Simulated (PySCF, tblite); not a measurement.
# C5H11B2O3−: geometry, infrared bands and NMR shifts

Aim: predict the infrared bands and NMR shifts of C5H11B2O3− (`C=CCO[BH-]1OCBCO1`).

The runs use tblite 0.8.0 and PySCF 2.14.0, with density-fitted response routines of our own; the level of theory stands in each step. All values are computed, except where a source is named. Atoms are numbered from 0 throughout.

## 1. The starting structure

21 atoms, charge -1, multiplicity 1; geometry from: force field or distance geometry start.

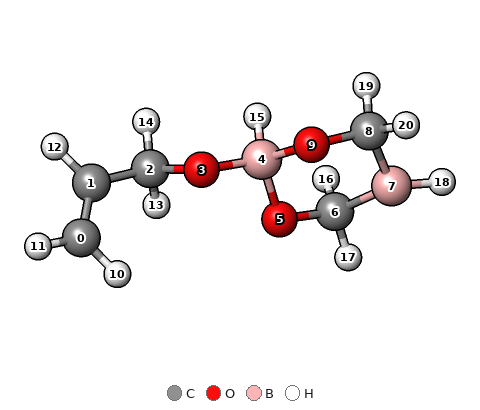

The starting geometry (carbon grey, oxygen red, boron pink, hydrogen white), atoms numbered; sticks join atoms by distance.

## 2. Relaxing the molecule with GFN2-xTB

What the job is given:

```
{"job": {"kind": "relax", "xc": "GFN2-xTB", "basis": "xTB"}, "charge": -1, "multiplicity": 1}
C      3.899100    -0.282700    -0.091400
C      3.076600    -1.020300     0.658000
C      1.617200    -1.101200     0.403300
O      1.037300     0.186900     0.587200
B     -0.412100     0.159200     0.259600
O     -0.570500     0.138300    -1.243700
C     -1.928000     0.037500    -1.620900
B     -2.813200     1.198200    -0.962500
C     -2.437000     1.417400     0.572800
O     -1.043300     1.413500     0.787100
H      3.496200     0.298100    -0.923000
H      4.950900    -0.251000     0.120900
H      3.496900    -1.598500     1.497700
H      1.466100    -1.460400    -0.647700
H      1.164600    -1.827300     1.111000
H     -0.944700    -0.793500     0.760800
H     -2.335400    -0.957900    -1.329200
H     -2.001100     0.117000    -2.720700
H     -3.953500     1.283600    -1.281800
H     -2.928700     0.646400     1.205900
H     -2.846300     2.413500     0.887300
```

Command:

```console
$ OMP_NUM_THREADS=1 python probes_run.py task.json out
```

The driver reads the jobs from task.json and runs them one after another.

Standard output:

```text
step      E/eV     max force
  0    -848.62569    2.598
  1    -848.83131    1.967
  2    -848.98142    1.060
  3    -849.03806    0.546
  4    -849.06144    0.289
  5    -849.06904    0.176
  6    -849.07371    0.191
  7    -849.07897    0.155
  8    -849.08359    0.153
  9    -849.08804    0.125
 10    -849.09105    0.128
 11    -849.09315    0.096
 12    -849.09508    0.118
 13    -849.09767    0.152
 14    -849.10149    0.169
 15    -849.10603    0.150
 16    -849.10968    0.121
 17    -849.11235    0.126
 18    -849.11475    0.104
 19    -849.11721    0.115
 20    -849.12046    0.128
 21    -849.12452    0.151
 22    -849.12908    0.156
 23    -849.13338    0.123
 24    -849.13711    0.155
 25    -849.14077    0.155
 26    -849.14428    0.166
 27    -849.14700    0.104
 28    -849.14910    0.095
 29    -849.15081    0.102
 30    -849.15199    0.156
 31    -849.15337    0.120
 32    -849.15438    0.052
 33    -849.15509    0.061
 34    -849.15587    0.065
 35    -849.15658    0.063
 36    -849.15722    0.070
 37    -849.15796    0.077
 38    -849.15895    0.084
 39    -849.16013    0.089
 40    -849.16126    0.068
 41    -849.16226    0.078
 42    -849.16320    0.075
 43    -849.16400    0.105
 44    -849.16506    0.118
 45    -849.16610    0.076
 46    -849.16712    0.065
 47    -849.16763    0.064
 48    -849.16835    0.076
 49    -849.16896    0.079
 50    -849.16976    0.075
 51    -849.17064    0.078
 52    -849.17169    0.078
 53    -849.17285    0.072
 54    -849.17420    0.093
 55    -849.17569    0.110
 56    -849.17745    0.088
 57    -849.17921    0.086
 58    -849.18060    0.081
 59    -849.18150    0.076
 60    -849.18241    0.073
 61    -849.18311    0.076
 62    -849.18387    0.068
 63    -849.18448    0.066
 64    -849.18518    0.062
 65    -849.18593    0.063
 66    -849.18683    0.074
 67    -849.18779    0.077
 68    -849.18875    0.098
 69    -849.18961    0.094
 70    -849.19092    0.075
 71    -849.19359    0.115
 72    -849.19492    0.102
 73    -849.19632    0.089
 74    -849.19714    0.098
 75    -849.19795    0.107
 76    -849.19911    0.082
 77    -849.20139    0.122
 78    -849.20292    0.106
 79    -849.20457    0.153
 80    -849.20635    0.123
 81    -849.20910    0.255
 82    -849.21443    0.268
 83    -849.22620    0.410
 84    -849.24406    1.035
 85    -849.24010    1.576
 86    -849.33335    1.164
 87    -849.47967    1.695
 88    -849.77623    1.443
 89    -849.70533    3.525
 90    -849.99819    2.321
 91    -850.17672    1.317
 92    -850.32034    1.094
 93    -850.47345    0.881
 94    -850.58472    0.958
 95    -850.70715    0.954
 96    -850.77933    0.701
 97    -850.86479    0.440
 98    -850.90448    0.408
 99    -850.94135    0.405
100    -850.98184    0.395
101    -851.01979    0.296
102    -851.04476    0.444
103    -851.06482    0.320
104    -851.08046    0.234
105    -851.08890    0.166
106    -851.09244    0.124
107    -851.09520    0.099
108    -851.09731    0.109
109    -851.09931    0.104
110    -851.10115    0.112
111    -851.10355    0.126
112    -851.10621    0.128
113    -851.10908    0.114
114    -851.11165    0.112
115    -851.11369    0.104
116    -851.11539    0.099
117    -851.11729    0.093
118    -851.11941    0.091
119    -851.12143    0.094
120    -851.12301    0.089
121    -851.12430    0.071
122    -851.12548    0.074
123    -851.12655    0.080
124    -851.12734    0.069
125    -851.12793    0.058
126    -851.12843    0.056
127    -851.12891    0.066
128    -851.12937    0.053
129    -851.12980    0.044
130    -851.13022    0.052
131    -851.13066    0.057
132    -851.13116    0.059
133    -851.13175    0.059
134    -851.13242    0.056
135    -851.13316    0.062
136    -851.13391    0.069
137    -851.13465    0.065
138    -851.13537    0.060
139    -851.13609    0.059
140    -851.13664    0.073
141    -851.13704    0.076
142    -851.13746    0.047
143    -851.13779    0.029
144    -851.13797    0.029
145    -851.13813    0.024
146    -851.13823    0.019
147    -851.13831    0.020
148    -851.13837    0.018
149    -851.13844    0.016
150    -851.13850    0.015
151    -851.13854    0.019
152    -851.13857    0.018
153    -851.13861    0.016
154    -851.13867    0.016
155    -851.13875    0.019
156    -851.13888    0.022
157    -851.13902    0.030
158    -851.13917    0.029
159    -851.13932    0.031
160    -851.13945    0.027
161    -851.13961    0.026
162    -851.13984    0.032
163    -851.14006    0.029
164    -851.14031    0.030
165    -851.14051    0.036
166    -851.14067    0.031
167    -851.14079    0.022
168    -851.14090    0.021
169    -851.14102    0.022
170    -851.14112    0.028
171    -851.14118    0.018
172    -851.14124    0.016
173    -851.14131    0.015
174    -851.14138    0.019
175    -851.14147    0.023
176    -851.14155    0.016
177    -851.14163    0.015
178    -851.14170    0.017
179    -851.14175    0.016
180    -851.14180    0.016
181    -851.14185    0.015
182    -851.14190    0.019
183    -851.14196    0.022
184    -851.14203    0.020
185    -851.14208    0.015
186    -851.14214    0.016
187    -851.14220    0.016
188    -851.14229    0.022
189    -851.14237    0.018
190    -851.14246    0.035
191    -851.14255    0.017
192    -851.14268    0.017
193    -851.14274    0.021
194    -851.14284    0.016
195    -851.14292    0.020
196    -851.14301    0.019
197    -851.14310    0.020
198    -851.14318    0.017
199    -851.14324    0.017
200    -851.14330    0.031
201    -851.14334    0.015
202    -851.14337    0.008
```

Step by step: (not every step is listed)

```csv
step,energy from step 0 (eV),largest force (eV/Å)
0,0.0000,2.5981
1,-0.2056,1.9668
2,-0.3557,1.0597
3,-0.4124,0.5460
4,-0.4357,0.2890
5,-0.4434,0.1758
6,-0.4480,0.1909
7,-0.4533,0.1553
8,-0.4579,0.1528
26,-0.5186,0.1660
44,-0.5394,0.1179
62,-0.5582,0.0680
80,-0.5807,0.1230
98,-2.2788,0.4079
116,-2.4897,0.0988
134,-2.5067,0.0557
152,-2.5129,0.0184
170,-2.5154,0.0276
188,-2.5166,0.0218
197,-2.5174,0.0195
198,-2.5175,0.0175
199,-2.5176,0.0166
200,-2.5176,0.0308
201,-2.5177,0.0149
202,-2.5177,0.0084
```

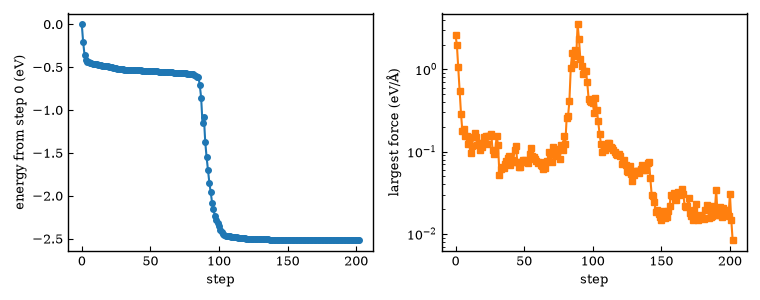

Energy and force, step by step.

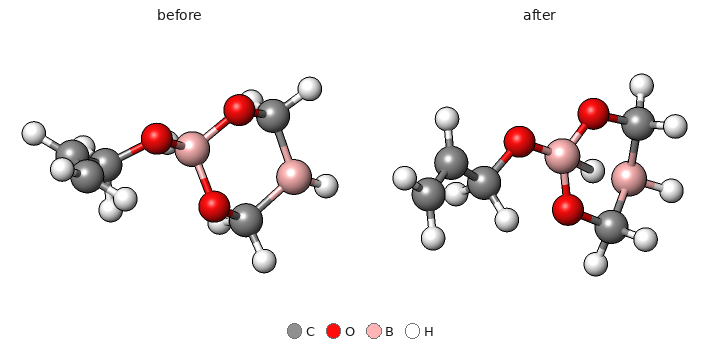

The geometry before (left) and after (right).

Distances of close pairs at the start and the end, largest changes first:

```csv
bond,before (Å),after (Å),change (Å)
B7–H15,3.229,1.212,-2.017
B4–H15,1.201,3.152,+1.951
B4–O5,1.512,1.354,-0.158
B4–O9,1.500,1.345,-0.155
O3–B4,1.486,1.409,-0.078
B7–C8,1.596,1.644,+0.048
C8–O9,1.410,1.452,+0.042
C6–B7,1.601,1.642,+0.041
```

The next job starts from the end point, and lists it.

## 3. Vibrational analysis with GFN2-xTB

What the job is given:

```
{"job": {"kind": "ir", "xc": "GFN2-xTB", "basis": "xTB"}, "charge": -1, "multiplicity": 1}
C      4.312227    -0.806376    -0.055583
C      3.211031    -0.582827     0.638243
C      1.818175    -0.732073     0.108677
O      0.936667     0.066986     0.847142
B     -0.348825     0.307303     0.323605
O     -0.611907    -0.195969    -0.905248
C     -1.918801     0.023707    -1.491425
B     -3.087460     0.224556    -0.355279
C     -2.491515     1.345073     0.688971
O     -1.134834     1.056564     1.117117
H      4.275923    -1.109743    -1.089737
H      5.294655    -0.704003     0.376610
H      3.255920    -0.269758     1.672300
H      1.774024    -0.477996    -0.959047
H      1.514901    -1.791349     0.194776
H     -3.289447    -0.822094     0.222111
H     -2.074869    -0.841434    -2.151771
H     -1.815657     0.904805    -2.145250
H     -4.104754     0.638373    -0.874226
H     -3.063015     1.430207     1.623573
H     -2.461359     2.352991     0.245062
```

Standard output:

```text
mode    cm-1     km/mol
  1      -3.7      0.96
  2      32.0      1.39
  3      81.8      1.97
  4     104.8      0.05
  5     142.9      7.13
  6     158.5      6.67
  7     236.2      2.77
  8     265.1      2.70
  9     304.6      1.31
 10     395.9      3.55
 11     427.0      3.99
 12     466.2      4.53
 13     549.7      4.54
 14     574.6     96.82
 15     613.2     10.93
 16     720.6      0.73
 17     723.1     30.66
 18     790.3      3.12
 19     807.4     22.76
 20     810.9      2.20
 21     874.7     12.75
 22     924.3      2.06
 23     956.8      0.66
 24     977.0     19.42
 25     988.3      1.20
 26    1013.4      7.79
 27    1025.3     20.64
 28    1028.5     22.47
 29    1115.8     75.47
 30    1118.0     82.32
 31    1129.1     55.05
 32    1159.6    855.34
 33    1202.9      5.94
 34    1209.2     13.88
 35    1221.2     30.07
 36    1241.8    161.69
 37    1243.0    137.20
 38    1256.3     12.42
 39    1297.2      2.12
 40    1317.2     14.05
 41    1345.9    493.66
 42    1418.6      3.48
 43    1463.7      1.83
 44    1503.3      0.31
 45    1506.7      8.17
 46    1710.5     14.25
 47    2202.1    540.89
 48    2270.6    368.67
 49    2782.2     65.55
 50    2807.7     14.28
 51    2818.9    387.84
 52    2861.8    225.50
 53    2869.5    115.70
 54    2878.3     40.51
 55    3070.1     18.14
 56    3084.4     37.06
 57    3105.9     87.42
```

Which atoms move in the most intense modes:

```csv
cm⁻¹,km/mol,atoms
1160,855.3,"B4 49 %, O5 16 %, O9 10 %"
1242,161.7,"H18 35 %, H15 32 %, H20 12 %"
1243,137.2,"H17 24 %, H20 15 %, B4 14 %, H15 11 %"
1346,493.7,"B4 43 %, O9 14 %"
2202,540.9,"H18 64 %, H15 27 %"
2271,368.7,"H15 66 %, H18 30 %"
2819,387.8,"H20 51 %, H17 29 %"
2862,225.5,"H16 70 %, H17 13 %, H19 10 %"
```

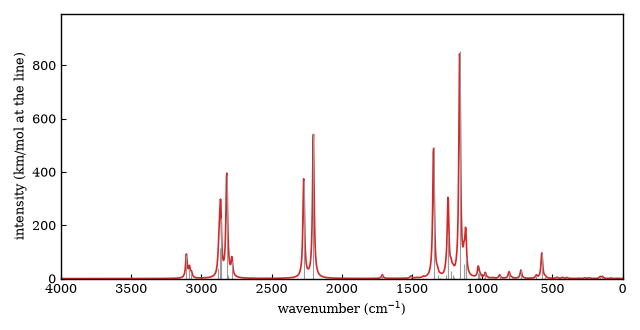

The infrared spectrum from these modes, unscaled. Lines are broadened to a width of 14 cm⁻¹ (Lorentzian).

The optimised geometry no longer has the bonds of the starting formula, so what follows describes that rearranged structure.

## 4. NMR shieldings: PBE0/pcSseg-1

The job, as its differences from that of step 3:

```diff
@@ -1,2 +1,2 @@
-{"job": {"kind": "ir", "xc": "GFN2-xTB", "basis": "xTB"}, "charge": -1, "multiplicity": 1}
+{"job": {"kind": "nmr", "xc": "PBE0", "basis": "pcSseg-1"}, "charge": -1, "multiplicity": 1}
 C      4.312227    -0.806376    -0.055583
```

Level: GIAO PBE0/pcSseg-1 NMR shielding, non-relativistic, gas phase.

Standard output:

```text
coarse grid: 17680 points
cycle   1  E = -471.7729474571  dE =  1.329e+00  |g| = 9.859e-01  |ddm| = 3.989e+00
cycle   2  E = -471.6624241739  dE =  1.105e-01  |g| = 1.301e+00  |ddm| = 2.158e+00
cycle   3  E = -471.9794138434  dE = -3.170e-01  |g| = 1.220e-01  |ddm| = 1.236e+00
cycle   4  E = -471.9825186520  dE = -3.105e-03  |g| = 3.923e-02  |ddm| = 1.374e-01
cycle   5  E = -471.9828911232  dE = -3.725e-04  |g| = 1.107e-02  |ddm| = 4.458e-02
cycle   6  E = -471.9829113943  dE = -2.027e-05  |g| = 4.744e-03  |ddm| = 1.104e-02
cycle   7  E = -471.9829155100  dE = -4.116e-06  |g| = 8.830e-04  |ddm| = 3.340e-03
final grid: 171176 points
cycle   8  E = -472.0715039503  dE = -4.314e-05  |g| = 1.490e-02  |ddm| = 3.192e-02
cycle   9  E = -472.0714645634  dE =  3.939e-05  |g| = 2.108e-02  |ddm| = 2.253e-02
cycle  10  E = -472.0715469198  dE = -8.236e-05  |g| = 1.212e-03  |ddm| = 1.320e-02
cycle  11  E = -472.0715472594  dE = -3.396e-07  |g| = 2.076e-04  |ddm| = 1.276e-03
cycle  12  E = -472.0715472664  dE = -7.042e-09  |g| = 1.050e-04  |ddm| = 2.481e-04
cycle  13  E = -472.0715472688  dE = -2.332e-09  |g| = 3.532e-05  |ddm| = 1.131e-04
cycle  14  E = -472.0715472690  dE = -2.558e-10  |g| = 8.826e-06  |ddm| = 2.991e-05
converged SCF energy = -472.0715472690

GIAO shielding tensors (ppm)
atom      isotropic    diamagn.    paramagn.     s11        s22        s33       span
  0 C       76.963     252.251    -175.288    -33.459     98.028    166.321    199.780
  1 C       28.131     254.396    -226.265    -92.070     33.414    143.049    235.120
  2 C      118.004     243.264    -125.260     96.661    108.109    149.242     52.581
  3 O      254.841     396.696    -141.855    176.869    249.476    338.179    161.310
  4 B       83.567     199.879    -116.312     66.989     87.213     96.497     29.508
  5 O      244.560     400.336    -155.776    150.764    230.574    352.342    201.578
  6 C      114.366     238.129    -123.764     74.827    100.701    167.569     92.742
  7 B      133.259     185.189     -51.929    129.162    134.988    135.628      6.466
  8 C      114.809     239.096    -124.287     76.165    100.822    167.440     91.275
  9 O      245.272     397.240    -151.968    136.092    251.195    348.530    212.438
 10 H       26.836      31.584      -4.748     24.229     25.662     30.618      6.389
 11 H       26.926      26.567       0.359     24.111     25.912     30.754      6.643
 12 H       25.118      31.267      -6.148     21.960     24.485     28.910      6.950
 13 H       26.919      33.525      -6.605     21.603     27.381     31.775     10.172
 14 H       27.249      31.627      -4.378     22.443     27.522     31.781      9.339
 15 H       30.530      29.660       0.871     27.825     29.940     33.825      5.999
 16 H       27.848      29.489      -1.641     23.268     27.629     32.648      9.380
 17 H       27.926      29.756      -1.829     22.633     27.033     34.113     11.480
 18 H       31.108      29.545       1.563     29.381     29.461     34.482      5.100
 19 H       27.868      28.865      -0.997     23.338     27.432     32.833      9.495
 20 H       27.917      29.408      -1.491     22.680     26.958     34.112     11.432
```

Wall time 94 s (1 thread of Arm Neoverse N1, shared host); peak memory 0.95 GiB.

Shifts follow as δ = σ(reference) − σ, with reference shieldings (ppm) from runs at the same level and on the same kind of geometry: ¹H TMS 31.72, ¹³C TMS 186.9, ¹⁷O H2O 336.1, ¹¹B BF3·OEt2 100.1. The references are single molecules in the gas phase, so shifts against H2O, NH3, PH3, H3PO4 or CFCl3 are not on the usual liquid scales and can be off by tens of ppm. Each atom is listed at this fixed geometry, with no averaging over motion; a spectrum would average atoms that exchange fast.

```csv
atoms,σ (ppm),δ (ppm)
C1,28.1,158.8
C0,77.0,110.0
C6,114.4,72.6
C8,114.8,72.1
C2,118.0,68.9
H12,25.12,6.60
H10,26.84,4.88
H13,26.92,4.80
H11,26.93,4.79
H14,27.25,4.47
H16,27.85,3.87
H19,27.87,3.85
H20,27.92,3.80
H17,27.93,3.79
H15,30.53,1.19
H18,31.11,0.61
O5,244.6,91.5
O9,245.3,90.8
O3,254.8,81.2
B4,83.6,16.5
B7,133.3,-33.2
```

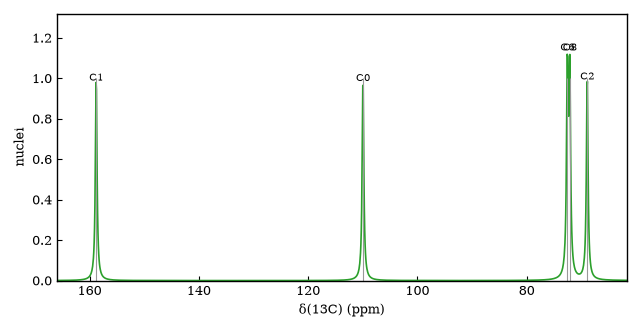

¹³C lines at the computed shifts, without couplings. Lines are broadened to a width of 0.36 ppm (Lorentzian).

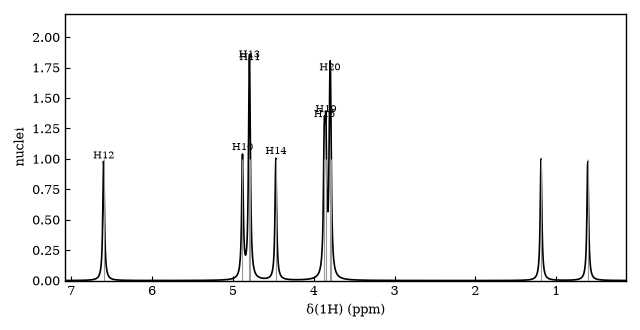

¹H lines at the computed shifts, without couplings. Lines are broadened to a width of 0.02 ppm (Lorentzian).

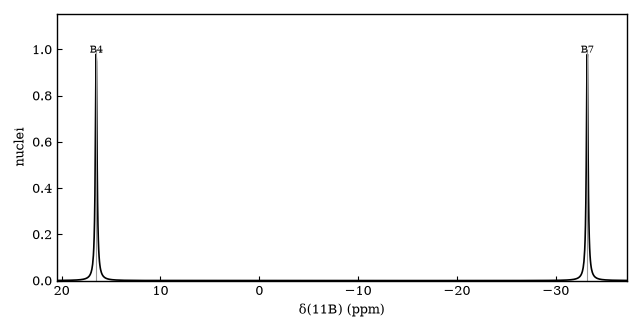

¹¹B lines at the computed shifts, without couplings. Lines are broadened to a width of 0.20 ppm (Lorentzian).

The run also stored atomic charges by several schemes (e):

```csv
atoms,Mulliken,IAO,Hirshfeld,ESP fit
C0,-0.18,-0.36,-0.13,-0.57
C1,-0.24,-0.11,-0.04,-0.11
C2,0.15,-0.04,0.00,0.46
O3,-0.54,-0.45,-0.21,-0.75
B4,0.66,0.58,0.25,1.15
O5,-0.58,-0.46,-0.21,-0.66
C6,-0.09,-0.16,-0.09,0.13
B7,-0.01,-0.36,-0.14,-0.04
C8,-0.09,-0.16,-0.08,0.14
O9,-0.53,-0.44,-0.22,-0.66
```

Hirshfeld charges:

C0 -0.13; C1 -0.04; C2 0.00; O3 -0.21; B4 0.25; O5 -0.21; C6 -0.09; B7 -0.14; C8 -0.08; O9 -0.22; H10 0.03; H11 0.03; H12 0.04; H13 0.03; H14 0.03; H15 -0.14; H16 0.00; H17 0.00; H18 -0.14; H19 0.00; H20 0.00

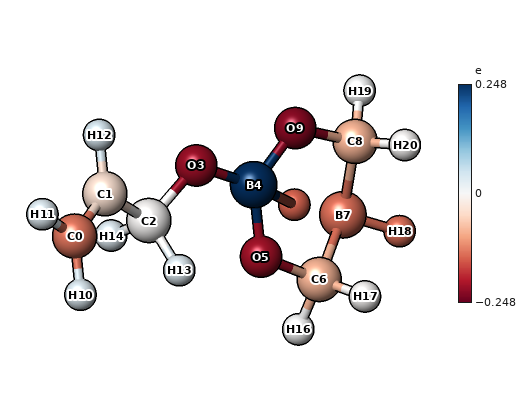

Hirshfeld charges, as colours on the atoms.

Mayer bond orders: C0–C1 1.97, C1–C2 1.01, C2–O3 0.90, O3–B4 1.04, B4–O5 1.14, O5–C6 0.79, C6–B7 0.91, B7–C8 0.91, C8–O9 0.80, O9–B4 1.23.

Ring of atoms B4, O5, C6, B7, C8, O9: NICS(0) -1.5, NICS(1) -1.2, NICS(1)zz 1.2 ppm (means of both faces).

The fields below are evaluated on a grid from the run's orbitals.

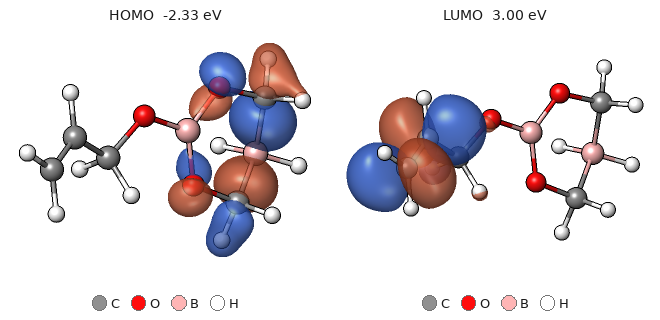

Frontier orbitals at PBE0/pcSseg-1; each surface holds 70 % of the orbital's density, blue and red mark the sign.

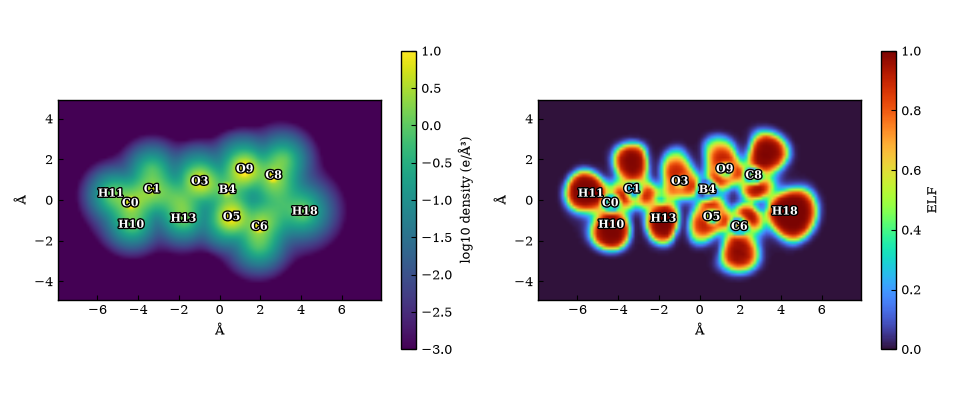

Density (left) and ELF (right) in a plane through or near 12 of the atoms.

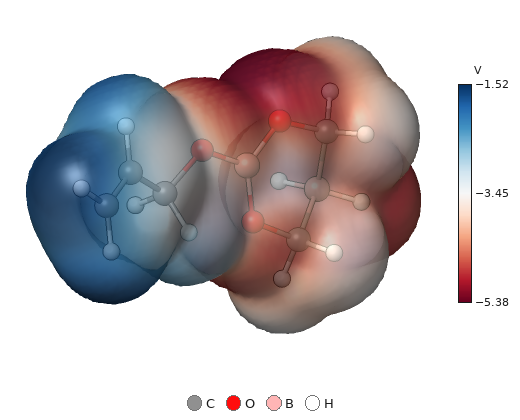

Electrostatic potential on the surface of density 0.002 e/bohr³; red is low, blue high. It runs from -5.38 V near O9 to -1.52 V near H11.

## 5. Outcome

| quantity | value |
| --- | --- |
| strongest single infrared mode (GFN2-xTB) | 1160 cm⁻¹, 855 km/mol |
| zero-point energy (GFN2-xTB) | 100.4 kcal/mol |
| ¹³C shifts against TMS (PBE0/pcSseg-1) | 158.8, 110.0, 72.6, 72.1, 68.9 ppm |
| ¹H shifts against TMS (PBE0/pcSseg-1) | 6.60, 4.88, 4.80, 4.79, 4.47, 3.87, 3.85, 3.80, 3.79, 1.19, 0.61 ppm |
| ¹⁷O shifts against H2O (PBE0/pcSseg-1) | 91.5, 90.8, 81.2 ppm |
| ¹¹B shifts against BF3·OEt2 (PBE0/pcSseg-1) | 16.5, -33.2 ppm |

What this shows: The optimisation took 202 steps and gained 2.518 eV; among the close pairs (by a distance rule), B7–H15 changed most, from 3.229 to 1.212 Å. The lowest mode is slightly imaginary (4i cm⁻¹), a soft motion within the noise of the Hessian, so the minimum is not strictly shown. The strongest single mode, at 1160 cm⁻¹, is carried by B4, O5, O9. GFN2-xTB is a fitted tight-binding method: band positions and strengths are rough. Its intensities can rank the bands wrongly. The structure rearranged or came apart on optimisation; the results belong to the end geometry, not to the formula as drawn. Shifts at one fixed geometry are not the observed spectrum, which averages over the motion. At PBE0/pcSseg-1: The largest span, 235 ppm, is at C1, where the paramagnetic term is -226 ppm.
